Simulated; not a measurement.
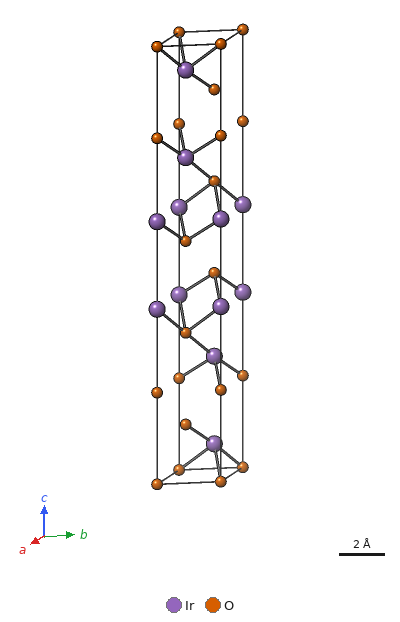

**Figure 1.** The input geometry (ball-and-stick view of the cell 3 times as large as that of the calculation, set on its symmetry axes, seen slightly off an axis).

# Geometry relaxation of Ir$_{2}$O$_{3}$ (part 1 of 3)

- system: Ir$_{2}$O$_{3}$ (5 atoms in the cell)
- method: DFT PBE, scalar-relativistic, plane waves, PAW, no spin polarisation

The structure was made by swapping elements on the sites of another compound; it need not be a known phase. It belongs to a series of runs on one base structure; here: tetradymite type (R-3m, No. 166).

Input file
```yaml
crystal:
  lattice:
    - [1.4619253112, 0.844042972, 6.7767653873]
    - [-1.4619253112, 0.844042972, 6.7767653873]
    - [0.0, -1.6880859439, 6.7767653873]
  atoms:
    - { symbol: Ir, position: [0.4, 0.4, 0.4] }
    - { symbol: Ir, position: [0.6, 0.6, 0.6] }
    - { symbol: O, position: [0.0, 0.0, 0.0] }
    - { symbol: O, position: [0.2095, 0.2095, 0.2095] }
    - { symbol: O, position: [0.7905, 0.7905, 0.7905] }
basis:
  ecutwfc: 420
kpoints:
  mp_grid: { grid: [6, 6, 6] }
hamiltonian:
  xc: pbe
scf:
  occupations: { method: gaussian, width: 0.1 }
  lower_state_search: "off"
output:
  forces: true
  stress: true
  eigenvalues: true
relax:
  adjacent_minimum: "off"
  f_tol: 0.04
  max_steps: 70
  cell: { stress_tol: 0.4 }
```

Run on 1 thread of AMD EPYC (Zen 3), 192 GiB of memory available, shared host.

Run as:
```bash
dft run input.yaml --threads 1 --pin off --max-ram 2560MiB --backend cpu --events-out ev --progress --plain --runs-dir out
```

Output
```
basis.fft_grid_basis auto: the FFT boxes are laid along the combinations [[1, 0, -1], [0, 1, -1], [0, 0, 1]] of the cell's own vectors, 2.924, 2.924 and 6.984 Å long. The dense box has 20×20×48 points. Along the cell's own vectors, as sized, it would have 48×48×48, 5.76 times as many. Of the 12 symmetry operations that the crystal satisfies within crystal.symmetry.tolerance (time reversal apart; of a slab, those that keep its plane) the dense box along the cell's own vectors carries 12, and the one as laid loses 8 of those. basis.fft_grid_basis: typed keeps the cell's own vectors: state it where this run's energies or levels are differenced outside the engine with another run's, or held beside a run that keeps those vectors.
Engine: dft, x86_64-unknown-linux-gnu
Pseudopotentials: kind: paw
Pseudopotential: Ir, paw, valence charge 17, recommended cutoff 420 eV (normal), Ir.paw
Pseudopotential: O, paw, valence charge 6, recommended cutoff 420 eV (normal), O.paw
Functional definition: PBE
  parameter kappa = 0.804
  parameter beta = 0.06672455060314922
  exchange = pbe_x(kappa = kappa, mu = beta*pi^2/3)
  correlation = pbe_c(beta = beta)
Crystal: 5 atoms, lattice volume = 50.172 Å³
Basis set: ecut = 420 eV, 977 PW (Γ), FFT grids on a1−a3, a2−a3, a3, exchange–correlation on 40×40×96 points (8 copies of the dense FFT grid, shifted against one another)
Bands: 32, of which v1, the nominal top of the filled ones, is band 26 counted from 1 (25 counted from 0)
Symmetry: 12 space group operations
Space group: R-3m (ITA 166), of the structure as read, at distance tolerance 3.7e-5 Å
k-points: 32 of 216
Non-local potential: Ir, projectors of the file, l = 0: 3, l = 1: 2, l = 2: 2, l = 3: 1
Non-local potential: O, projectors of the file, l = 0: 2, l = 1: 2, l = 2: 1
PAW form: soft (Blöchl's): semilocal exchange-correlation on the pseudo side does not see the compensation charge
PAW one-centre angular grid: Ir, 590 points (default); XC on 64 Gauss nodes
PAW one-centre angular grid: O, 110 points (default); XC on 64 Gauss nodes
Initial density: superposition of atomic densities (neutral atoms: chi_scale 0, normalization atom), corrected by the library's trained network
Initial wavefunctions: pseudopotential atomic-orbital guess
Functional: x = pbe(κ = 0.804, μ = 0.2195149727645171), c = pbe(β = 0.06672455060314922)
SCF iter   1: F=—  HF=-25564.403013 eV  |F-HF|=—  |Δ(HF+E_count)|=         —  Δρ=2.31e-2  dr2=5.73e-1  ethr=1.77e-3  ⟨swp⟩=5.8  Hψ=3973  notcnv=0
preconditioner: auto → none  [insulator: Δε(μ)=0.469 eV  Ē_g=10.452 eV  σ=0.100 eV  W_gap=1.00  n_scr=16 (ndim 8)  ℏωp=31.5 eV  f_vac=0.002  D(μ)=0.00/eV (n_scr^D=0)  ε∞_Penn≈10.1]
SCF iter   2: F=—  HF=-25564.344471 eV  |F-HF|=—  |Δ(HF+E_count)|=   5.85e-2  Δρ=9.17e-3  dr2=7.47e-2  ethr=1.10e-3  ⟨swp⟩=2.0  Hψ=1339  notcnv=0  defer=42
SCF iter   3: F=—  HF=-25564.336977 eV  |F-HF|=—  |Δ(HF+E_count)|=   7.49e-3  Δρ=1.83e-3  dr2=3.15e-3  ethr=1.44e-4  ⟨swp⟩=1.3  Hψ=991  notcnv=0  defer=42
SCF iter   4: F=—  HF=-25564.336741 eV  |F-HF|=—  |Δ(HF+E_count)|=   2.36e-4  Δρ=7.38e-4  dr2=2.48e-4  ethr=6.06e-6  ⟨swp⟩=2.0  Hψ=1433  notcnv=0  defer=42
SCF iter   5: F=—  HF=-25564.336700 eV  |F-HF|=—  |Δ(HF+E_count)|=   4.11e-5  Δρ=2.11e-4  dr2=6.55e-6  ethr=4.77e-7  ⟨swp⟩=2.0  Hψ=1522  notcnv=0  defer=42
SCF iter   6: F=—  HF=-25564.336678 eV  |F-HF|=—  |Δ(HF+E_count)|=   2.19e-5  Δρ=3.45e-5  dr2=1.73e-7  ethr=1.26e-8  ⟨swp⟩=2.0  Hψ=1482  notcnv=0  defer=42
SCF iter   7: F=-25564.336678 eV  HF=-25564.336678 eV  |F-HF|=3.95e-9  |Δ(HF+E_count)|=   1.22e-7  Δρ=4.89e-6  dr2=4.94e-9  ethr=1.92e-10  ⟨swp⟩=8.7  Hψ=4206  notcnv=0
SCF 1 converged in 7 iterations: F = -25564.336678 eV  dr2 = 4.94e-9
  greatest PAW one-centre occupation: 1.000 electrons in one spin orbital (limit 2), on the Ir atom at site 1 (counted from 0), in its partial waves of l = 0
relax step   1: F+E_penalty+E_count = -25564.33667789 eV  Δ(F+E_penalty+E_count) = +0.000e0 eV  max|allowed force component| = 5.108e0 eV/Å  Δτ_max = 0.0000 Å  P = +22.785 GPa  Ω = 50.172 Å³  (7 SCF iters, dr2 threshold 1.00e-7 eV, accepted)
Crystal: 5 atoms, lattice volume = 56.505 Å³
Basis set: ecut = 420 eV, 1091 PW (Γ), FFT grids on a1−a3, a2−a3, a3, exchange–correlation on 40×40×96 points (8 copies of the dense FFT grid, shifted against one another)
Initial density: handed on by an earlier stage of this run
Initial wavefunctions: those handed on with the density
SCF iter   1: F=—  HF=-25566.050291 eV  |F-HF|=—  |Δ(HF+E_count)|=         —  Δρ=6.98e-2  dr2=3.14e0  ethr=3.10e-3  ⟨swp⟩=4.8  Hψ=3407  notcnv=0
preconditioner: auto → LDOS  [insulator: Δε(μ)=0.236 eV  Ē_g=10.139 eV  σ=0.100 eV  W_gap=0.90  n_scr=22 (ndim 8)  ℏωp=29.6 eV  f_vac=0.033  D(μ)=0.38/eV (n_scr^D=2)  ε∞_Penn≈9.5  β→1.0]
SCF iter   2: F=—  HF=-25574.822888 eV  |F-HF|=—  |Δ(HF+E_count)|=    8.77e0  Δρ=2.71e-1  dr2=9.35e1  ethr=3.10e-3  ⟨swp⟩=4.2  Hψ=2610  notcnv=0  defer=50  recentre
preconditioner: auto → Kerker (q_TF=auto, 2.691 Å⁻¹)  [metal: Δε(μ)=0.065 eV  Ē_g=9.954 eV  σ=0.100 eV  W_gap=0.32  n_scr=22 (ndim 8)  ℏωp=29.6 eV  f_vac=0.009  D(μ)=4.07/eV (n_scr^D=42)  β→0.5]
SCF iter   3: F=—  HF=-25565.638162 eV  |F-HF|=—  |Δ(HF+E_count)|=    9.18e0  Δρ=3.66e-2  dr2=5.10e-1  ethr=3.10e-3  ⟨swp⟩=3.1  Hψ=2245  notcnv=0  defer=42
SCF iter   4: F=—  HF=-25565.581431 eV  |F-HF|=—  |Δ(HF+E_count)|=   5.67e-2  Δρ=1.17e-2  dr2=1.73e-1  ethr=9.80e-4  ⟨swp⟩=2.6  Hψ=1755  notcnv=0  defer=50
SCF iter   5: F=—  HF=-25565.562860 eV  |F-HF|=—  |Δ(HF+E_count)|=   1.86e-2  Δρ=3.81e-3  dr2=2.15e-2  ethr=3.34e-4  ⟨swp⟩=1.1  Hψ=1008  notcnv=0  defer=50
SCF iter   6: F=—  HF=-25565.560596 eV  |F-HF|=—  |Δ(HF+E_count)|=   2.26e-3  Δρ=9.55e-4  dr2=1.14e-3  ethr=4.13e-5  ⟨swp⟩=2.0  Hψ=1147  notcnv=0  defer=50
SCF iter   7: F=—  HF=-25565.560531 eV  |F-HF|=—  |Δ(HF+E_count)|=   6.53e-5  Δρ=1.73e-4  dr2=1.52e-5  ethr=2.20e-6  ⟨swp⟩=2.0  Hψ=1259  notcnv=0  defer=50
SCF iter   8: F=—  HF=-25565.560473 eV  |F-HF|=—  |Δ(HF+E_count)|=   5.74e-5  Δρ=4.67e-5  dr2=1.33e-6  ethr=2.93e-8  ⟨swp⟩=2.0  Hψ=1471  notcnv=0  defer=50
SCF iter   9: F=-25565.560474 eV  HF=-25565.560474 eV  |F-HF|=1.11e-7  |Δ(HF+E_count)|=   4.93e-7  Δρ=1.89e-5  dr2=3.23e-7  ethr=9.62e-10  ⟨swp⟩=9.2  Hψ=4237  notcnv=0
SCF 2 converged in 9 iterations: F = -25565.560474 eV  dr2 = 3.23e-7
[... from here on the iterations of each SCF are left out, up to the last one ...]
relax step   2: F+E_penalty+E_count = -25565.56047351 eV  Δ(F+E_penalty+E_count) = -1.224e0 eV  max|allowed force component| = 4.710e-1 eV/Å  Δτ_max = 0.1387 Å  P = -1.968 GPa  Ω = 56.505 Å³  energy of the carried Pulay correction = -2.906e-2 eV  (9 SCF iters, dr2 threshold 5.00e-7 eV, accepted)
Crystal: 5 atoms, lattice volume = 58.385 Å³
Basis set: ecut = 420 eV, 1147 PW (Γ), FFT grids on a1−a3, a2−a3, a3, exchange–correlation on 40×40×96 points (8 copies of the dense FFT grid, shifted against one another)
preconditioner: auto → LDOS  [metal: Δε(μ)=0.024 eV  Ē_g=10.041 eV  σ=0.100 eV  W_gap=0.13  n_scr=24 (ndim 8)  ℏωp=29.2 eV  f_vac=0.083  D(μ)=1.42/eV (n_scr^D=4)  β→1.0]
SCF 3 converged in 7 iterations: F = -25565.632400 eV  dr2 = 1.42e-7
relax step   3: F+E_penalty+E_count = -25565.63239981 eV  Δ(F+E_penalty+E_count) = -7.193e-2 eV  max|allowed force component| = 1.535e-1 eV/Å  Δτ_max = 0.0986 Å  P = -1.113 GPa  Ω = 58.385 Å³  energy of the carried Pulay correction = -3.704e-2 eV  (7 SCF iters, dr2 threshold 5.00e-7 eV, accepted)
Crystal: 5 atoms, lattice volume = 58.498 Å³
Basis set: ecut = 420 eV, 1135 PW (Γ), FFT grids on a1−a3, a2−a3, a3, exchange–correlation on 40×40×96 points (8 copies of the dense FFT grid, shifted against one another)
preconditioner: auto → LDOS  [metal: Δε(μ)=0.008 eV  Ē_g=10.071 eV  σ=0.100 eV  W_gap=0.05  n_scr=24 (ndim 8)  ℏωp=29.1 eV  f_vac=0.083  D(μ)=1.89/eV (n_scr^D=10)  β→1.0]
SCF 4 converged in 5 iterations: F = -25565.638176 eV  dr2 = 1.74e-7
relax step   4: F+E_penalty+E_count = -25565.63817601 eV  Δ(F+E_penalty+E_count) = -5.776e-3 eV  max|allowed force component| = 8.006e-2 eV/Å  Δτ_max = 0.0096 Å  P = -0.262 GPa  Ω = 58.498 Å³  energy of the carried Pulay correction = -3.751e-2 eV  (5 SCF iters, dr2 threshold 5.00e-7 eV, accepted)
Crystal: 5 atoms, lattice volume = 58.418 Å³
Basis set: ecut = 420 eV, 1123 PW (Γ), FFT grids on a1−a3, a2−a3, a3, exchange–correlation on 40×40×96 points (8 copies of the dense FFT grid, shifted against one another)
preconditioner: auto → LDOS  [metal: Δε(μ)=0.097 eV  Ē_g=10.096 eV  σ=0.100 eV  W_gap=0.43  n_scr=24 (ndim 8)  ℏωp=29.1 eV  f_vac=0.083  D(μ)=2.47/eV (n_scr^D=24)  β→1.0]
SCF 5 converged in 5 iterations: F = -25565.643375 eV  dr2 = 2.05e-7
relax step   5: F+E_penalty+E_count = -25565.64337470 eV  Δ(F+E_penalty+E_count) = -5.199e-3 eV  max|allowed force component| = 1.089e-1 eV/Å  Δτ_max = 0.0070 Å  P = +0.265 GPa  Ω = 58.418 Å³  energy of the carried Pulay correction = -3.718e-2 eV  (5 SCF iters, dr2 threshold 5.00e-7 eV, accepted)
Crystal: 5 atoms, lattice volume = 57.842 Å³
Basis set: ecut = 420 eV, 1111 PW (Γ), FFT grids on a1−a3, a2−a3, a3, exchange–correlation on 40×40×96 points (8 copies of the dense FFT grid, shifted against one another)
preconditioner: auto → LDOS  [insulator: Δε(μ)=0.163 eV  Ē_g=10.054 eV  σ=0.100 eV  W_gap=0.72  n_scr=18 (ndim 8)  ℏωp=29.3 eV  f_vac=0.069  D(μ)=1.45/eV (n_scr^D=4)  ε∞_Penn≈9.5  β→1.0]
SCF 6 converged in 7 iterations: F = -25565.645154 eV  dr2 = 5.54e-8
relax step   6: F+E_penalty+E_count = -25565.64515374 eV  Δ(F+E_penalty+E_count) = -1.779e-3 eV  max|allowed force component| = 3.206e-1 eV/Å  Δτ_max = 0.0471 Å  P = +0.589 GPa  Ω = 57.842 Å³  energy of the carried Pulay correction = -3.477e-2 eV  (7 SCF iters, dr2 threshold 5.00e-7 eV, rejected (line search))
Crystal: 5 atoms, lattice volume = 58.412 Å³
preconditioner: auto → LDOS  [metal: Δε(μ)=0.039 eV  Ē_g=9.955 eV  σ=0.100 eV  W_gap=0.22  n_scr=24 (ndim 8)  ℏωp=29.2 eV  f_vac=0.079  D(μ)=2.36/eV (n_scr^D=24)  β→1.0]
SCF 7 converged in 8 iterations: F = -25565.644887 eV  dr2 = 8.15e-10
relax step   7: F+E_penalty+E_count = -25565.64488690 eV  Δ(F+E_penalty+E_count) = -1.512e-3 eV  max|allowed force component| = 4.889e-1 eV/Å  Δτ_max = 0.0335 Å  P = -2.143 GPa  Ω = 58.412 Å³  energy of the carried Pulay correction = -3.715e-2 eV  (8 SCF iters, accepted)
Crystal: 5 atoms, lattice volume = 57.896 Å³
Basis set: ecut = 420 eV, 1099 PW (Γ), FFT grids on a1−a3, a2−a3, a3, exchange–correlation on 40×40×96 points (8 copies of the dense FFT grid, shifted against one another)
preconditioner: auto → LDOS  [metal: Δε(μ)=0.079 eV  Ē_g=10.017 eV  σ=0.100 eV  W_gap=0.42  n_scr=24 (ndim 8)  ℏωp=29.3 eV  f_vac=0.064  D(μ)=2.10/eV (n_scr^D=18)  β→1.0]
SCF 8 converged in 6 iterations: F = -25565.657405 eV  dr2 = 3.51e-7
relax step   8: F+E_penalty+E_count = -25565.65740532 eV  Δ(F+E_penalty+E_count) = -1.252e-2 eV  max|allowed force component| = 1.203e-1 eV/Å  Δτ_max = 0.0188 Å  P = -0.613 GPa  Ω = 57.896 Å³  energy of the carried Pulay correction = -3.499e-2 eV  (6 SCF iters, dr2 threshold 5.00e-7 eV, accepted)
Crystal: 5 atoms, lattice volume = 57.722 Å³
preconditioner: auto → LDOS  [insulator: Δε(μ)=0.107 eV  Ē_g=10.041 eV  σ=0.100 eV  W_gap=0.53  n_scr=24 (ndim 8)  ℏωp=29.3 eV  f_vac=0.065  D(μ)=1.96/eV (n_scr^D=10)  ε∞_Penn≈9.5  β→1.0]
SCF 9 converged in 5 iterations: F = -25565.658920 eV  dr2 = 2.43e-7
relax step   9: F+E_penalty+E_count = -25565.65891969 eV  Δ(F+E_penalty+E_count) = -1.514e-3 eV  max|allowed force component| = 8.884e-3 eV/Å  Δτ_max = 0.0037 Å  P = +0.202 GPa  Ω = 57.722 Å³  energy of the carried Pulay correction = -3.426e-2 eV  (5 SCF iters, dr2 threshold 5.00e-7 eV, accepted)
Basis set: ecut = 420 eV, 1099 PW (Γ), FFT grids on a1−a3, a2−a3, a3, exchange–correlation on 40×40×108 points (8 copies of the dense FFT grid, shifted against one another)
Initial wavefunctions: pseudopotential atomic-orbital guess (no wavefunctions were taken with the density)
preconditioner: auto → LDOS  [insulator: Δε(μ)=0.113 eV  Ē_g=10.040 eV  σ=0.100 eV  W_gap=0.55  n_scr=24 (ndim 8)  ℏωp=29.3 eV  f_vac=0.067  D(μ)=1.98/eV (n_scr^D=10)  ε∞_Penn≈9.5  β→1.0]
SCF 10 converged in 7 iterations: F = -25565.751821 eV  dr2 = 9.48e-10
relax step  10: F+E_penalty+E_count = -25565.75182149 eV  Δ(F+E_penalty+E_count) = -9.290e-2 eV  max|allowed force component| = 9.335e-3 eV/Å  Δτ_max = 0.0000 Å  P = +2.430 GPa  Ω = 57.722 Å³  stress off target by 4.13e0 GPa  SCF on the basis re-selected at this cell (its energy is not comparable with the rows above)  (7 SCF iters)
basis re-selected at this cell: Δ(F+E_penalty+E_count) = -9.290e-2 eV, ΔP = +2.228 GPa vs the last step (what re-selecting the basis moved, of the pressure what is left beyond the Pulay correction that the steps carried, after the strain that the cell walked since its last selection, with what the two solves' SCF thresholds leave and, on support functions, any second-order correction that the steps lacked; it is no measure of the basis error at this ecutwfc). The dense FFT grid was sized anew with the basis: this SCF ran on 20×20×54 points, the steps before it on 20×20×48, so part of this shift can come from that change (see relax.cell in the input reference). This SCF's stress stands 4.13e0 GPa from its target on what of the cell is left free (relax.cell.stress_tol is 4.00e-1 GPa) and its largest allowed force component is 9.33e-3 eV/Å (relax.f_tol is 4.00e-2 eV/Å): not within both, so this SCF does not close the relaxation
Crystal: 5 atoms, lattice volume = 59.184 Å³
Basis set: ecut = 420 eV, 1123 PW (Γ), FFT grids on a1−a3, a2−a3, a3, exchange–correlation on 40×40×108 points (8 copies of the dense FFT grid, shifted against one another)
preconditioner: auto → LDOS  [insulator: Δε(μ)=0.140 eV  Ē_g=9.977 eV  σ=0.100 eV  W_gap=0.64  n_scr=24 (ndim 8)  ℏωp=29.0 eV  f_vac=0.096  D(μ)=1.85/eV (n_scr^D=4)  ε∞_Penn≈9.4  β→1.0]
SCF 11 converged in 6 iterations: F = -25565.772945 eV  dr2 = 1.49e-7
relax step  11: F+E_penalty+E_count = -25565.77294500 eV  Δ(F+E_penalty+E_count) = -2.112e-2 eV  max|allowed force component| = 2.517e-2 eV/Å  Δτ_max = 0.0405 Å  P = +0.689 GPa  Ω = 59.184 Å³  energy of the carried Pulay correction = -6.865e-3 eV  (6 SCF iters, dr2 threshold 5.00e-7 eV, accepted)
Crystal: 5 atoms, lattice volume = 60.680 Å³
Basis set: ecut = 420 eV, 1161 PW (Γ), FFT grids on a1−a3, a2−a3, a3, exchange–correlation on 40×40×108 points (8 copies of the dense FFT grid, shifted against one another)
preconditioner: auto → LDOS  [insulator: Δε(μ)=0.143 eV  Ē_g=10.002 eV  σ=0.100 eV  W_gap=0.65  n_scr=24 (ndim 8)  ℏωp=28.6 eV  f_vac=0.123  D(μ)=1.91/eV (n_scr^D=4)  ε∞_Penn≈9.2  β→1.0]
SCF 12 converged in 7 iterations: F = -25565.775391 eV  dr2 = 1.45e-8
relax step  12: F+E_penalty+E_count = -25565.77539144 eV  Δ(F+E_penalty+E_count) = -2.446e-3 eV  max|allowed force component| = 7.662e-2 eV/Å  Δτ_max = 0.0647 Å  P = +1.015 GPa  Ω = 60.680 Å³  energy of the carried Pulay correction = -1.537e-2 eV  (7 SCF iters, dr2 threshold 5.00e-7 eV, accepted)
Crystal: 5 atoms, lattice volume = 61.232 Å³
preconditioner: auto → LDOS  [insulator: Δε(μ)=0.157 eV  Ē_g=9.933 eV  σ=0.100 eV  W_gap=0.70  n_scr=24 (ndim 8)  ℏωp=28.5 eV  f_vac=0.124  D(μ)=1.72/eV (n_scr^D=4)  ε∞_Penn≈9.2  β→1.0]
SCF 13 converged in 6 iterations: F = -25565.772808 eV  dr2 = 5.49e-8
relax step  13: F+E_penalty+E_count = -25565.77280789 eV  Δ(F+E_penalty+E_count) = +2.584e-3 eV  max|allowed force component| = 5.168e-2 eV/Å  Δτ_max = 0.0030 Å  P = -0.393 GPa  Ω = 61.232 Å³  energy of the carried Pulay correction = -1.893e-2 eV  (6 SCF iters, dr2 threshold 5.00e-7 eV, accepted)
Crystal: 5 atoms, lattice volume = 61.177 Å³
preconditioner: auto → LDOS  [insulator: Δε(μ)=0.149 eV  Ē_g=9.951 eV  σ=0.100 eV  W_gap=0.67  n_scr=24 (ndim 8)  ℏωp=28.5 eV  f_vac=0.123  D(μ)=1.83/eV (n_scr^D=4)  ε∞_Penn≈9.2  β→1.0]
SCF 14 converged in 5 iterations: F = -25565.773803 eV  dr2 = 3.77e-8
relax step  14: F+E_penalty+E_count = -25565.77380339 eV  Δ(F+E_penalty+E_count) = -9.955e-4 eV  max|allowed force component| = 9.096e-3 eV/Å  Δτ_max = 0.0035 Å  P = -0.031 GPa  Ω = 61.177 Å³  energy of the carried Pulay correction = -1.856e-2 eV  (5 SCF iters, dr2 threshold 5.00e-7 eV, accepted)
Basis set: ecut = 420 eV, 1161 PW (Γ), FFT grids on a1−a3, a2−a3, a3, exchange–correlation on 40×40×120 points (8 copies of the dense FFT grid, shifted against one another)
preconditioner: auto → LDOS  [insulator: Δε(μ)=0.151 eV  Ē_g=9.950 eV  σ=0.100 eV  W_gap=0.68  n_scr=24 (ndim 8)  ℏωp=28.5 eV  f_vac=0.124  D(μ)=1.81/eV (n_scr^D=4)  ε∞_Penn≈9.2  β→1.0]
SCF 15 converged in 7 iterations: F = -25565.800546 eV  dr2 = 7.49e-10
relax step  15: F+E_penalty+E_count = -25565.80054592 eV  Δ(F+E_penalty+E_count) = -2.674e-2 eV  max|allowed force component| = 9.425e-3 eV/Å  Δτ_max = 0.0000 Å  P = +0.205 GPa  Ω = 61.177 Å³  stress off target by 8.93e-1 GPa  SCF on the basis re-selected at this cell (its energy is not comparable with the rows above)  (7 SCF iters)
basis re-selected at this cell: Δ(F+E_penalty+E_count) = -2.674e-2 eV, ΔP = +0.235 GPa vs the last step (what re-selecting the basis moved, of the pressure what is left beyond the Pulay correction that the steps carried, after the strain that the cell walked since its last selection, with what the two solves' SCF thresholds leave and, on support functions, any second-order correction that the steps lacked; it is no measure of the basis error at this ecutwfc). The dense FFT grid was sized anew with the basis: this SCF ran on 20×20×60 points, the steps before it on 20×20×54, so part of this shift can come from that change (see relax.cell in the input reference). This SCF's stress stands 8.93e-1 GPa from its target on what of the cell is left free (relax.cell.stress_tol is 4.00e-1 GPa) and its largest allowed force component is 9.42e-3 eV/Å (relax.f_tol is 4.00e-2 eV/Å): not within both, so this SCF does not close the relaxation
Crystal: 5 atoms, lattice volume = 61.982 Å³
Basis set: ecut = 420 eV, 1185 PW (Γ), FFT grids on a1−a3, a2−a3, a3, exchange–correlation on 40×40×120 points (8 copies of the dense FFT grid, shifted against one another)
preconditioner: auto → LDOS  [insulator: Δε(μ)=0.155 eV  Ē_g=9.951 eV  σ=0.100 eV  W_gap=0.69  n_scr=24 (ndim 8)  ℏωp=28.3 eV  f_vac=0.137  D(μ)=1.77/eV (n_scr^D=4)  ε∞_Penn≈9.1  β→1.0]
SCF 16 converged in 6 iterations: F = -25565.801104 eV  dr2 = 9.15e-8
relax step  16: F+E_penalty+E_count = -25565.80110411 eV  Δ(F+E_penalty+E_count) = -5.582e-4 eV  max|allowed force component| = 5.341e-3 eV/Å  Δτ_max = 0.0283 Å  P = +0.193 GPa  Ω = 61.982 Å³  energy of the carried Pulay correction = -3.520e-3 eV  (6 SCF iters, dr2 threshold 5.00e-7 eV, accepted)
```

Cost: the PBE cell relaxation behind this (5 atoms in its input) took 97 s of wall time on one thread of AMD EPYC 7R43 (Zen 3). The machine was shared, and the program was a development build.
